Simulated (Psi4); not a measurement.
# Run report: CuCl, field calculation

- system: CuCl, SMILES [Cl][Cu]
- method: CCSD/cc-pV(D+d)Z, RHF, in an applied electric field (Psi4 1.11)

The run did not end well. The geometry comes from this level: PBE0-D4/def2-TZVP.

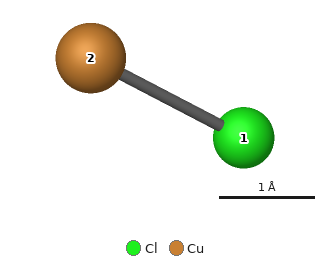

**Figure 1.** The input geometry (ball-and-stick view, seen at an oblique angle; atoms are numbered from 1 in the order of the input). Sticks mark near contacts. Bond lengths as drawn: Cl–Cu 2.08 Å.

### What the run reported

```csv
quantity,value
outcome,stopped at the time limit
hardware,"1 thread of AMD EPYC (Zen 3), 64 GiB of memory available, shared host"
wall time,2 min
peak memory,1.3 GiB
```

### What went wrong

Settings chosen away from the usual ones: damping_percentage set to 20; screening set to csam. The run was cut off by its time limit, so the output is incomplete.

### Input (calc.py)
```python
import psi4

psi4.set_memory(1600000000)
psi4.set_num_threads(1)
psi4.set_output_file('output.dat', False)

m = psi4.geometry("""
0 1
Cl
Cu 1 2.075996
symmetry c1
no_reorient
no_com
""")

options = {'scf_type': 'pk', 'freeze_core': True, 'perturb_h': True, 'perturb_with': 'dipole', 'perturb_dipole': [-0.005, 0.0, 0.0], 'damping_percentage': 20, 'screening': 'csam', 'maxiter': 60}
psi4.set_options(options)

e = psi4.energy("ccsd/cc-pV(D+d)Z")
print(f'total energy {e:.8f} hartree = {e * 27.211386:.5f} eV')
```

Command:
```bash
python calc.py
```

### Log
```
Psi4 1.11 release

   => Loading Basis Set <=

    Name: CC-PV(D+D)Z
    Role: ORBITAL
    Keyword: BASIS

         ---------------------------------------------------------
                                   SCF
                              RHF Reference
                        1 Threads,   1525 MiB Core
         ---------------------------------------------------------

  ==> Geometry <==

    Molecular point group: c1
    Full point group: C_inf_v

    Geometry (in Angstrom), charge = 0, multiplicity = 1:

       Center              X                  Y                   Z               Mass
    ------------   -----------------  -----------------  -----------------  -----------------
         CL           0.000000000000     0.000000000000    -1.334460276050    34.968852682000
         CU           0.000000000000     0.000000000000     0.741535723950    62.929597720000

  Running in c1 symmetry.

  Rotational constants: A = ************  B =      0.17401  C =      0.17401 [cm^-1]
  Rotational constants: A = ************  B =   5216.79359  C =   5216.79359 [MHz]
  Nuclear repulsion =  125.667084551372000

  Charge       = 0
  Multiplicity = 1
  Electrons    = 46
  Nalpha       = 23
  Nbeta        = 23

  ==> Algorithm <==

  SCF Algorithm Type is PK.
  DIIS enabled.
  MOM disabled.
  Fractional occupation disabled.
  Guess Type is SAD.
  Energy threshold   = 1.00e-08
  Density threshold  = 1.00e-08
  Integral threshold = 1.00e-12

  ==> Primary Basis <==

  Basis Set: CC-PV(D+D)Z
    Blend: CC-PV(D+D)Z
    Number of shells: 24
    Number of basis functions: 66
    Number of Cartesian functions: 74
    Spherical Harmonics?: true
    Max angular momentum: 3

  ==> Integral Setup <==

  Using in-core PK algorithm.
   Calculation information:
      Number of atoms:                   2
      Number of AO shells:              24
      Number of primitives:            225
      Number of atomic orbitals:        74
      Number of basis functions:        66

      Integral cutoff                 1.00e-12
      Number of threads:                 1

  Performing in-core PK
  Using 4890732 doubles for integral storage.
  We computed 45126 shell quartets total.
  Whereas there are 45150 unique shell quartets.

  ==> DiskJK: Disk-Based J/K Matrices <==

    J tasked:                  Yes
    K tasked:                  Yes
    wK tasked:                  No
    Memory [MiB]:             1144
    Schwarz Cutoff:          1E-12

  Perturbing V by -0.005000 mu(x).
  Minimum eigenvalue in the overlap matrix is 5.5197375713E-03.
  Reciprocal condition number of the overlap matrix is 1.5545434472E-03.
    Using symmetric orthogonalization.

  ==> Pre-Iterations <==

  SCF Guess: Superposition of Atomic Densities via on-the-fly atomic UHF (no occupation information).

   -------------------------
    Irrep   Nso     Nmo
   -------------------------
     A         66      66
   -------------------------
    Total      66      66
   -------------------------

  ==> Iterations <==

                        Total Energy        Delta E     RMS |[F,P]|

   @RHF iter SAD: -2095.09680804267100   -2.09510e+03   0.00000e+00
   @RHF iter   1: -2096.13480675467918   -1.03800e+00   5.43628e-02 ADIIS/DIIS
   @RHF iter   2: -2062.83550053563158    3.32993e+01   1.07635e-01 ADIIS/DAMP=20%
   @RHF iter   3: -2073.00982895667585   -1.01743e+01   3.35010e-02 ADIIS/DIIS/DAMP=20%
   @RHF iter   4: -2089.79227045688231   -1.67824e+01   3.16977e-03 ADIIS/DIIS/DAMP=20%
   @RHF iter   5: -2098.13990237885355   -8.34763e+00   7.28946e-03 ADIIS/DIIS/DAMP=20%
   @RHF iter   6: -2097.48140704188927    6.58495e-01   1.50934e-03 ADIIS/DIIS/DAMP=20%
   @RHF iter   7: -2098.51485450371956   -1.03345e+00   3.19193e-04 ADIIS/DIIS/DAMP=20%
   @RHF iter   8: -2098.51511425593708   -2.59752e-04   3.95788e-04 ADIIS/DIIS/DAMP=20%
   @RHF iter   9: -2098.55648913939240   -4.13749e-02   9.88187e-05 DIIS/DAMP=20%
   @RHF iter  10: -2098.53634592201524    2.01432e-02   2.94608e-05 DIIS/DAMP=20%
   @RHF iter  11: -2098.52763860647929    8.70732e-03   3.60227e-05 DIIS/DAMP=20%
   @RHF iter  12: -2098.53075113658861   -3.11253e-03   7.75072e-06 DIIS/DAMP=20%
   @RHF iter  13: -2098.52833657405108    2.41456e-03   9.61948e-06 DIIS/DAMP=20%
   @RHF iter  14: -2098.52825848846533    7.80856e-05   8.17313e-06 DIIS/DAMP=20%
   @RHF iter  15: -2098.52862590129780   -3.67413e-04   2.81561e-06 DIIS/DAMP=20%
   @RHF iter  16: -2098.52831427496858    3.11626e-04   8.86802e-07 DIIS/DAMP=20%
   @RHF iter  17: -2098.52808689480662    2.27380e-04   6.88005e-07 DIIS/DAMP=20%
   @RHF iter  18: -2098.52805581673374    3.10781e-05   4.87081e-07 DIIS/DAMP=20%
   @RHF iter  19: -2098.52804289624373    1.29205e-05   5.19811e-07 DIIS/DAMP=20%
   @RHF iter  20: -2098.52804598261537   -3.08637e-06   5.52587e-07 DIIS/DAMP=20%
   @RHF iter  21: -2098.52803546529731    1.05173e-05   6.27342e-07 DIIS/DAMP=20%
   @RHF iter  22: -2098.52803276353734    2.70176e-06   7.30875e-07 DIIS/DAMP=20%
   @RHF iter  23: -2098.52803779403621   -5.03050e-06   7.05002e-07 DIIS/DAMP=20%
   @RHF iter  24: -2098.52802620314606    1.15909e-05   6.84399e-07 DIIS/DAMP=20%
   @RHF iter  25: -2098.52804568847068   -1.94853e-05   2.72071e-07 DIIS/DAMP=20%
   @RHF iter  26: -2098.52803146147380    1.42270e-05   1.45904e-07 DIIS/DAMP=20%
   @RHF iter  27: -2098.52804112471949   -9.66325e-06   3.07244e-08 DIIS/DAMP=20%
   @RHF iter  28: -2098.52803512014316    6.00458e-06   6.35698e-08 DIIS/DAMP=20%
   @RHF iter  29: -2098.52803509034493    2.97982e-08   7.74222e-08 DIIS/DAMP=20%
   @RHF iter  30: -2098.52803461557414    4.74771e-07   5.80110e-08 DIIS/DAMP=20%
   @RHF iter  31: -2098.52803517914708   -5.63573e-07   3.67244e-08 DIIS/DAMP=20%
   @RHF iter  32: -2098.52803596298645   -7.83839e-07   1.11211e-08 DIIS/DAMP=20%
   @RHF iter  33: -2098.52803527225024    6.90736e-07   1.70348e-08 DIIS/DAMP=20%
   @RHF iter  34: -2098.52803354589105    1.72636e-06   2.79091e-08 DIIS/DAMP=20%
   @RHF iter  35: -2098.52803408650152   -5.40610e-07   2.81277e-08 DIIS/DAMP=20%
   @RHF iter  36: -2098.52803363747535    4.49026e-07   3.14052e-08 DIIS/DAMP=20%
   @RHF iter  37: -2098.52803323379385    4.03681e-07   2.60705e-08 DIIS/DAMP=20%
   @RHF iter  38: -2098.52803308187276    1.51921e-07   1.40572e-08 DIIS/DAMP=20%
   @RHF iter  39: -2098.52803360354937   -5.21677e-07   5.79723e-09 DIIS/DAMP=20%
   @RHF iter  40: -2098.52803395679484   -3.53245e-07   6.20574e-09 DIIS/DAMP=20%
   @RHF iter  41: -2098.52803607646274   -2.11967e-06   2.81714e-08 DIIS/DAMP=20%
   @RHF iter  42: -2098.52803371374603    2.36272e-06   5.33536e-08 DIIS/DAMP=20%
   @RHF iter  43: -2098.52803254175979    1.17199e-06   4.29241e-08 DIIS/DAMP=20%
   @RHF iter  44: -2098.52803328301707   -7.41257e-07   2.57328e-08 DIIS/DAMP=20%
   @RHF iter  45: -2098.52803310786840    1.75149e-07   1.50650e-08 DIIS/DAMP=20%
   @RHF iter  46: -2098.52803327204538   -1.64177e-07   3.65231e-09 DIIS/DAMP=20%
   @RHF iter  47: -2098.52803374173163   -4.69686e-07   1.81754e-09 DIIS/DAMP=20%
   @RHF iter  48: -2098.52803380576961   -6.40380e-08   1.47154e-09 DIIS/DAMP=20%
   @RHF iter  49: -2098.52803377211194    3.36577e-08   6.30429e-10 DIIS/DAMP=20%
   @RHF iter  50: -2098.52803378121553   -9.10359e-09   3.45295e-11 DIIS/DAMP=20%
  Energy and wave function converged.

  ==> Post-Iterations <==

    Orbital Energies [Eh]
    ---------------------

    Doubly Occupied:

       1A   -328.841434     2A   -104.745656     3A    -40.867895
       4A    -35.667952     5A    -35.667942     6A    -35.665412
       7A    -10.471947     8A     -7.938770     9A     -7.937060
      10A     -7.937057    11A     -5.059516    12A     -3.375768
      13A     -3.371559    14A     -3.371558    15A     -0.994608
      16A     -0.549122    17A     -0.548938    18A     -0.547283
      19A     -0.538742    20A     -0.538742    21A     -0.405500
      22A     -0.384758    23A     -0.384726

    Virtual:

      24A     -0.011390    25A      0.077449    26A      0.077499
      27A      0.137399    28A      0.184800    29A      0.307524
      30A      0.308114    31A      0.428832    32A      0.571549
      33A      0.571549    34A      0.589321    35A      0.589368
      36A      0.629607    37A      0.860435    38A      0.860439
      39A      0.986671    40A      0.993173    41A      0.993173
      42A      1.004811    43A      1.126740    44A      1.126746
      45A      1.284736    46A      1.565198    47A      1.672652
      48A      1.672718    49A      1.828080    50A      3.280639
      51A      3.280639    52A      3.323227    53A      3.323237
      54A      3.418881    55A      5.288539    56A      5.288541
      57A      5.289644    58A      5.289644    59A      5.291429
      60A      5.291429    61A      5.322826    62A      5.831714
      63A      5.831714    64A      5.885783    65A      5.885801
      66A      6.077539

    Final Occupation by Irrep:
              A
    DOCC [    23 ]
    NA   [    23 ]
    NB   [    23 ]

  @RHF Final Energy: -2098.52803378121553

   => Energetics <=

    Nuclear Repulsion Energy =            125.6670845513719996
    One-Electron Energy =               -3176.7663473688426166
    Two-Electron Energy =                 952.5712290362552039
    Total Energy =                      -2098.5280337812155267

Computation Completed

Properties will be evaluated at   0.000000,   0.000000,   0.000000 [a0]

Properties computed using the SCF density matrix

 Multipole Moments:

 ------------------------------------------------------------------------------------
     Multipole            Electronic (a.u.)      Nuclear  (a.u.)        Total (a.u.)
 ------------------------------------------------------------------------------------

 L = 1.  Multiply by 2.5417464519 to convert [e a0] to [Debye]
 Dipole X            :          0.0991109            0.0000000            0.0991109
 Dipole Y            :          0.0000000            0.0000000            0.0000000
 Dipole Z            :          4.7377433           -2.2323121            2.5054312
 Magnitude           :                                                    2.5073908

 ------------------------------------------------------------------------------------

	total time  =        102 seconds =       1.70 minutes
 MINTS: Wrapper to libmints.

   Calculation information:
      Number of threads:                 1
      Number of atoms:                   2
      Number of AO shells:              24
      Number of SO shells:              24
      Number of primitives:            225
      Number of atomic orbitals:        74
      Number of basis functions:        66

      Number of irreps:                  1
      Integral cutoff                 1.00e-12
      Number of functions per irrep: [  66 ]

 OEINTS: Overlap, kinetic, potential, dipole, and quadrupole integrals
         stored in file 35.

      Computing two-electron integrals...
```
